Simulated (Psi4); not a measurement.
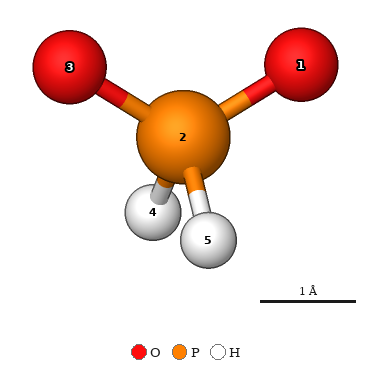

The structure as given in the input (ball-and-stick view, seen at a tilt; atoms are numbered from 1 in the order of the input).

PH2O2 (charge −1): energy and gradient calculation

PH2O2, charge −1, SMILES O=[PH2][O-], computed with PBE0/def2-SVP, RKS (Psi4 1.11).

The geometry comes from this level: GFN2-xTB.

### Log
```
Psi4 1.11 release

gradient() will perform analytic gradient computation.

   => Loading Basis Set <=

    Name: DEF2-SVP
    Role: ORBITAL
    Keyword: BASIS

         ---------------------------------------------------------
                                   SCF
                              RKS Reference
                        1 Threads,   1525 MiB Core
         ---------------------------------------------------------

  ==> Geometry <==

    Molecular point group: c1
    Full point group: C1

    Geometry (in Bohr), charge = -1, multiplicity = 1:

       Center              X                  Y                   Z               Mass
    ------------   -----------------  -----------------  -----------------  -----------------
         O           -1.076671460000     0.790018900000     2.541492670000    15.994914619570
         P            0.045334530000    -0.055576850000     0.126819520000    30.973761998420
         O            2.054377960000    -1.995815350000     0.199177130000    15.994914619570
         H           -1.877386210000    -0.789508680000    -1.570797050000     1.007825032230
         H            0.854345180000     2.050900870000    -1.296711170000     1.007825032230

  Running in c1 symmetry.

  Rotational constants: A =      0.64497  B =      0.31320  C =      0.22311 [cm^-1]
  Rotational constants: A =  19335.61216  B =   9389.35422  C =   6688.64637 [MHz]
  Nuclear repulsion =  117.879278014091781

  Charge       = -1
  Multiplicity = 1
  Electrons    = 34
  Nalpha       = 17
  Nbeta        = 17

  ==> Algorithm <==

  SCF Algorithm Type is PK.
  DIIS enabled.
  MOM disabled.
  Fractional occupation disabled.
  Guess Type is SAD.
  Energy threshold   = 1.00e-09
  Density threshold  = 1.00e-08
  Integral threshold = 1.00e-12

  ==> Primary Basis <==

  Basis Set: DEF2-SVP
    Blend: DEF2-SVP
    Number of shells: 26
    Number of basis functions: 56
    Number of Cartesian functions: 59
    Spherical Harmonics?: true
    Max angular momentum: 2

  ==> DFT Potential <==

   => LibXC <=

    Version 7.1.2

   => Composite Functional: PBE0 <=

    PBE0 Hyb-GGA Exchange-Correlation Functional

    Deriv               =              1
    GGA                 =           TRUE
    Meta                =          FALSE

    Exchange Hybrid     =           TRUE
    MP2 Hybrid          =          FALSE

   => Exchange Functionals <=

    0.7500   Perdew, Burke & Ernzerhof

   => Exact (HF) Exchange <=

    0.2500               HF

   => Correlation Functionals <=

    1.0000   Perdew, Burke & Ernzerhof

   => LibXC Density Thresholds  <==

    XC_HYB_GGA_XC_PBEH:  1.00E-15

   => Molecular Quadrature <=

    Radial Scheme          =       TREUTLER
    Pruning Scheme         =           NONE
    Nuclear Scheme         =       TREUTLER

    Blocking Scheme        =         OCTREE
    BS radius alpha        =              1
    Pruning alpha          =              1
    Radial Points          =             99
    Spherical Points       =            590
    Total Points           =         278090
    Total Blocks           =           2091
    Max Points             =            256
    Max Functions          =             55
    Weights Tolerance      =       1.00E-15

  ==> Integral Setup <==

  Using in-core PK algorithm.
   Calculation information:
      Number of atoms:                   5
      Number of AO shells:              26
      Number of primitives:             52
      Number of atomic orbitals:        59
      Number of basis functions:        56

      Integral cutoff                 1.00e-12
      Number of threads:                 1

  Performing in-core PK
  Using 2548812 doubles for integral storage.
  We computed 60460 shell quartets total.
  Whereas there are 61776 unique shell quartets.

  ==> DiskJK: Disk-Based J/K Matrices <==

    J tasked:                  Yes
    K tasked:                  Yes
    wK tasked:                  No
    Memory [MiB]:              737
    Schwarz Cutoff:          1E-12

  Cached 100.0% of DFT collocation blocks in 0.397 [GiB].

  Minimum eigenvalue in the overlap matrix is 1.6461676732E-02.
  Reciprocal condition number of the overlap matrix is 3.9658529331E-03.
    Using symmetric orthogonalization.

  ==> Pre-Iterations <==

  SCF Guess: Superposition of Atomic Densities via on-the-fly atomic UHF (no occupation information).

   -------------------------
    Irrep   Nso     Nmo
   -------------------------
     A         56      56
   -------------------------
    Total      56      56
   -------------------------

  ==> Iterations <==

                        Total Energy        Delta E     RMS |[F,P]|

   @RKS iter SAD:  -492.29820157233490   -4.92298e+02   0.00000e+00
   @RKS iter   1:  -492.20246111865686    9.57405e-02   1.63138e-02 ADIIS/DIIS
   @RKS iter   2:  -491.46912353824604    7.33338e-01   2.84181e-02 ADIIS/DIIS
   @RKS iter   3:  -492.53058979804507   -1.06147e+00   1.88100e-03 ADIIS/DIIS
   @RKS iter   4:  -492.53552215536615   -4.93236e-03   5.94638e-04 ADIIS/DIIS
   @RKS iter   5:  -492.53605600502959   -5.33850e-04   9.00422e-05 DIIS
   @RKS iter   6:  -492.53606990542642   -1.39004e-05   1.34370e-05 DIIS
   @RKS iter   7:  -492.53607013010645   -2.24680e-07   4.63879e-06 DIIS
   @RKS iter   8:  -492.53607014738776   -1.72813e-08   2.87135e-06 DIIS
   @RKS iter   9:  -492.53607015766960   -1.02818e-08   1.40380e-07 DIIS
   @RKS iter  10:  -492.53607015771701   -4.74074e-11   2.94595e-08 DIIS
   @RKS iter  11:  -492.53607015771831   -1.30740e-12   1.88754e-09 DIIS
  Energy and wave function converged.

  ==> Post-Iterations <==

   Electrons on quadrature grid:
      Ntotal   =   33.9999993585 ; deviation = -6.415e-07

    Orbital Energies [Eh]
    ---------------------

    Doubly Occupied:

       1A    -77.034432     2A    -18.908180     3A    -18.908135
       4A     -6.433795     5A     -4.574907     6A     -4.574028
       7A     -4.573640     8A     -0.764960     9A     -0.697918
      10A     -0.361905    11A     -0.226514    12A     -0.186044
      13A     -0.150066    14A     -0.072821    15A     -0.059294
      16A     -0.044337    17A     -0.042982

    Virtual:

      18A      0.279936    19A      0.341939    20A      0.346390
      21A      0.357316    22A      0.577942    23A      0.594710
      24A      0.718276    25A      0.809698    26A      0.812138
      27A      0.842687    28A      0.853186    29A      0.887716
      30A      1.102969    31A      1.104926    32A      1.159385
      33A      1.255120    34A      1.286196    35A      1.319111
      36A      1.377100    37A      1.423704    38A      1.429004
      39A      1.524355    40A      1.615818    41A      1.725751
      42A      1.736219    43A      1.943237    44A      1.987906
      45A      2.407203    46A      2.407998    47A      2.911840
      48A      2.913778    49A      2.943567    50A      2.960567
      51A      2.994815    52A      3.073337    53A      3.174967
      54A      3.261277    55A      3.579138    56A      3.667320

    Final Occupation by Irrep:
              A
    DOCC [    17 ]
    NA   [    17 ]
    NB   [    17 ]

  @RKS Final Energy:  -492.53607015771831

   => Energetics <=

    Nuclear Repulsion Energy =            117.8792780140917813
    One-Electron Energy =                -923.4046275752504016
    Two-Electron Energy =                 344.2632791007263791
    DFT Exchange-Correlation Energy =     -31.2739996972861185
    Empirical Dispersion Energy =           0.0000000000000000
    VV10 Nonlocal Energy =                  0.0000000000000000
    Total Energy =                       -492.5360701577183136

Computation Completed

Properties will be evaluated at   0.000000,   0.000000,   0.000000 [a0]

Properties computed using the SCF density matrix

 Multipole Moments:

 ------------------------------------------------------------------------------------
     Multipole            Electronic (a.u.)      Nuclear  (a.u.)        Total (a.u.)
 ------------------------------------------------------------------------------------

 L = 1.  Multiply by 2.5417464519 to convert [e a0] to [Debye]
 Dipole X            :         -7.9386368            7.4786289           -0.4600079
 Dipole Y            :          9.7862800           -9.2186322            0.5676478
 Dipole Z            :        -22.2495746           20.9601430           -1.2894316
 Magnitude           :                                                    1.4820476

 ------------------------------------------------------------------------------------

	total time  =          9 seconds =       0.15 minutes

         ------------------------------------------------------------
                                   SCF GRAD
         ------------------------------------------------------------

  ==> Geometry <==

    Molecular point group: c1
    Full point group: C1

    Geometry (in Bohr), charge = -1, multiplicity = 1:

       Center              X                  Y                   Z               Mass
    ------------   -----------------  -----------------  -----------------  -----------------
         O           -1.076671460000     0.790018900000     2.541492670000    15.994914619570
         P            0.045334530000    -0.055576850000     0.126819520000    30.973761998420
         O            2.054377960000    -1.995815350000     0.199177130000    15.994914619570
         H           -1.877386210000    -0.789508680000    -1.570797050000     1.007825032230
         H            0.854345180000     2.050900870000    -1.296711170000     1.007825032230

  Nuclear repulsion =  117.879278014091781

  ==> Basis Set <==

  Basis Set: DEF2-SVP
    Blend: DEF2-SVP
    Number of shells: 26
    Number of basis functions: 56
    Number of Cartesian functions: 59
    Spherical Harmonics?: true
    Max angular momentum: 2

  ==> DirectJKGrad: Integral-Direct SCF Gradients <==

    Gradient:                    1
    J tasked:                  Yes
    K tasked:                  Yes
    wK tasked:                  No
    Integrals threads:           1
    Schwarz Cutoff:          1E-12

  ==> DFT Potential <==

   => LibXC <=

    Version 7.1.2

   => Composite Functional: PBE0 <=

    PBE0 Hyb-GGA Exchange-Correlation Functional

    Deriv               =              1
    GGA                 =           TRUE
    Meta                =          FALSE

    Exchange Hybrid     =           TRUE
    MP2 Hybrid          =          FALSE

   => Exchange Functionals <=

    0.7500   Perdew, Burke & Ernzerhof

   => Exact (HF) Exchange <=

    0.2500               HF

   => Correlation Functionals <=

    1.0000   Perdew, Burke & Ernzerhof

   => LibXC Density Thresholds  <==

    XC_HYB_GGA_XC_PBEH:  1.00E-15

   => Molecular Quadrature <=

    Radial Scheme          =       TREUTLER
    Pruning Scheme         =           NONE
    Nuclear Scheme         =       TREUTLER

    Blocking Scheme        =         OCTREE
    BS radius alpha        =              1
    Pruning alpha          =              1
    Radial Points          =             99
    Spherical Points       =            590
    Total Points           =         278090
    Total Blocks           =           2091
    Max Points             =            256
    Max Functions          =             55
    Weights Tolerance      =       1.00E-15

  -Total Gradient:
     Atom            X                  Y                   Z
    ------   -----------------  -----------------  -----------------
       1        0.023820387573    -0.020123012600    -0.029248520524
       2       -0.002294032784     0.002870040178    -0.006172758586
       3       -0.030162347914     0.027885868571     0.011230479284
       4        0.016209176103     0.007030192066     0.013298032282
       5       -0.007579635766    -0.017655135530     0.010874715484

	total time  =          1 seconds =       0.02 minutes

Properties will be evaluated at   0.000000,   0.000000,   0.000000 [a0]

Properties computed using the PBE0 density matrix

  Mulliken Charges: (a.u.)
   Center  Symbol    Alpha    Beta     Spin     Total
       1     O     4.32733  4.32733  0.00000 -0.65466
       2     P     7.12928  7.12928  0.00000  0.74144
       3     O     4.32739  4.32739  0.00000 -0.65478
       4     H     0.60801  0.60801  0.00000 -0.21602
       5     H     0.60800  0.60800  0.00000 -0.21599

   Total alpha = 17.00000, Total beta = 17.00000, Total charge = -1.00000

  Lowdin Charges: (a.u.)
   Center  Symbol    Alpha    Beta     Spin     Total
       1     O     4.31258  4.31258  0.00000 -0.62516
       2     P     7.17947  7.17947  0.00000  0.64106
       3     O     4.31264  4.31264  0.00000 -0.62528
       4     H     0.59766  0.59766  0.00000 -0.19532
       5     H     0.59765  0.59765  0.00000 -0.19530

  Total alpha = 17.00000, Total beta = 17.00000, Total charge = -1.00000

  Wiberg Bond Indices using Orthogonal Lowdin Orbitals:

  Irrep: 1 Size: 5 x 5

                 1                   2                   3                   4                   5

    1     0.00000000000000     1.96104780278866     0.08575165538609     0.06013875222117     0.06014401548516
    2     1.96104780278866     0.00000000000000     1.96083084471992     0.89394633573849     0.89392352408410
    3     0.08575165538609     1.96083084471992     0.00000000000000     0.06013701897921     0.06014492588683
    4     0.06013875222117     0.89394633573849     0.06013701897921     0.00000000000000     0.03095353769557
    5     0.06014401548516     0.89392352408410     0.06014492588683     0.03095353769557     0.00000000000000

  Atomic Valences:

 #  #
 Irrep: 1
      1:    2.167082225881081
      2:    5.709748507331171
      3:    2.166864444972052
      4:    1.045175644634439
      5:    1.045166003151662

  Variable Map:
  ----------------------------------------------------------------------------
  "CURRENT ENERGY"              =>    -492.536070157718
  "CURRENT REFERENCE ENERGY"    =>    -492.536070157718
  "DD SOLVATION ENERGY"         =>       0.000000000000
  "DFT FUNCTIONAL TOTAL ENERGY" =>    -492.536070157718
  "DFT TOTAL ENERGY"            =>    -492.536070157718
  "DFT VV10 ENERGY"             =>       0.000000000000
  "DFT XC ENERGY"               =>     -31.273999697286
  "GRID ELECTRONS ALPHA"        =>      16.999999679260
  "GRID ELECTRONS BETA"         =>      16.999999679260
  "GRID ELECTRONS TOTAL"        =>      33.999999358520
  "NUCLEAR REPULSION ENERGY"    =>     117.879278014092
  "ONE-ELECTRON ENERGY"         =>    -923.404627575250
  "PCM POLARIZATION ENERGY"     =>       0.000000000000
  "PE ENERGY"                   =>       0.000000000000
  "SCF ITERATION ENERGY"        =>    -492.536070157718
  "SCF ITERATIONS"              =>      11.000000000000
  "SCF TOTAL ENERGY"            =>    -492.536070157718
  "TWO-ELECTRON ENERGY"         =>     344.263279100726
  "XC GRID RADIAL POINTS"       =>      99.000000000000
  "XC GRID SPHERICAL POINTS"    =>     590.000000000000
  "XC GRID TOTAL POINTS"        =>  278090.000000000000

  Array Variable Map:
  ----------------------------------------------------------------------------
  "CURRENT DIPOLE"              =>      -0.460007874746 ... -1.289431580855 1 by 3
  "CURRENT GRADIENT"            =>       0.023820387573 ... 0.010874715484 5 by 3
  "DFT TOTAL GRADIENT"          =>       0.023820387573 ... 0.010874715484 5 by 3
  "SCF DIPOLE"                  =>      -0.460007874746 ... -1.289431580855 1 by 3
  "SCF TOTAL ENERGIES"          =>    -492.298201572335 ... -492.536070157718 1 by 12
  "SCF TOTAL GRADIENT"          =>       0.023820387573 ... 0.010874715484 5 by 3

    Psi4 run time: 0:00:10.52
```

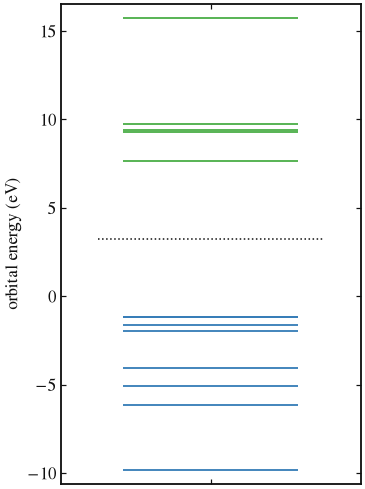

Orbital energies near the frontier; the dotted line parts filled from empty levels, and levels within 0.02 eV of each other stand side by side. Highest filled −1.17 eV, lowest empty 7.62 eV, 8.79 eV apart.

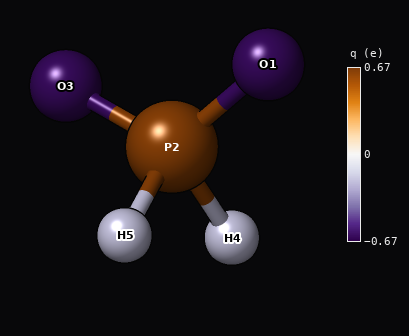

Löwdin charges, as the colour of each atom (ball-and-stick view, seen at a tilt; atoms are numbered from 1 in the order of the input). By element: O −0.63, P +0.64 and H −0.20 e.

The run was set up as follows.

### Input file (job.inp)
```
memory 1.6 GB

molecule {
  -1 1
  O     -1.07667146     0.79001890     2.54149267
  P      0.04533453    -0.05557685     0.12681952
  O      2.05437796    -1.99581535     0.19917713
  H     -1.87738621    -0.78950868    -1.57079705
  H      0.85434518     2.05090087    -1.29671117
  units bohr
  symmetry c1
  no_reorient
  no_com
}

set basis def2-SVP
set puream true
set e_convergence 1e-09
set d_convergence 1e-08
set scf_type pk
set dft_radial_points 99
set dft_spherical_points 590

energy_value, wavefunction = gradient("pbe0", return_wfn=True)
oeprop(wavefunction, "LOWDIN_CHARGES", "MULLIKEN_CHARGES", "WIBERG_LOWDIN_INDICES", title="PBE0")
print_variables()
```

Launched with:
```bash
psi4 job.inp job.out -n 1
```

### Results in brief

- outcome: converged
- total energy: −492.536070 hartree
- basis functions: 56
- largest force: 2.198 eV/Å
- HOMO: −1.17 eV
- LUMO: 7.62 eV
- hardware: 1 thread of AMD EPYC (Zen 3), 192 GiB of memory available, shared host
- wall time: 12 s
- peak memory: 0.64 GiB
